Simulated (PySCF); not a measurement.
# H6LuN (Lu(H)3(NH3)): the cost of one run

Computed with PySCF 2.14.0. Level: PBE0, Lu lcecp-1-SVP with ECP60, H def2-SVP, N def2-SVP; scalar-relativistic core potentials, no spin–orbit coupling.

1 further run of the same task is left out (for a known fault of the program).

### Step 1. The starting structure

8 atoms, charge 0, spin multiplicity 1.

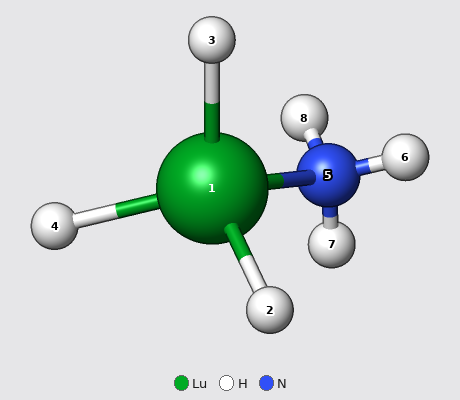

As it starts; lutetium green, hydrogen white, nitrogen blue; atoms are numbered from 1 in the order of the file.

As a file:

```xyz
8

Lu    0.00000    0.00000    0.00000
H     1.22690    1.22690    1.22690
H    -1.22690   -1.22690    1.22690
H     1.22690   -1.22690   -1.22690
N    -1.41160    1.41160   -1.41160
H    -2.02480    2.02480   -0.87460
H    -0.87460    2.02480   -2.02480
H    -2.02480    0.87460   -2.02480
```

Formal oxidation states: Lu +3. Each metal's 14 4f electrons lie in its core potential, so multiplicities, spins and levels count the valence alone.

### Step 2. SCF at the start, singlet

Input file run.py (the lines that set the calculation):

```python
mol = gto.M(atom='''
Lu     0.00000     0.00000     0.00000
H      1.22690     1.22690     1.22690
H     -1.22690    -1.22690     1.22690
H      1.22690    -1.22690    -1.22690
N     -1.41160     1.41160    -1.41160
H     -2.02480     2.02480    -0.87460
H     -0.87460     2.02480    -2.02480
H     -2.02480     0.87460    -2.02480''',
    basis={'Lu': 'lcecp-1-SVP', 'H': 'def2-SVP', 'N': 'def2-SVP'},
    ecp={'Lu': 'lcecp-1-SVP'},
    charge=0, spin=0)
mf = dft.RKS(mol, xc='PBE0')
mf.grids.atom_grid = (50, 194)  # f atoms: unpruned, at least (60, 302)
mf = mf.density_fit()  # fitting sets: Lu AutoAux, H def2-universal-JKFIT, N def2-universal-JKFIT
mf.conv_tol = 1e-08; mf.max_cycle = 55
mf.kernel(dm0)  # dm0: free metal ions and neutral atoms
```

Run with:

```sh
> OMP_NUM_THREADS=2 python run.py
```

What time and memory should one allow on 2 threads of Intel Xeon at 2.50GHz (Skylake/Cascade Lake), shared host?

About 9.2 s, with a peak of 0.5 GiB.
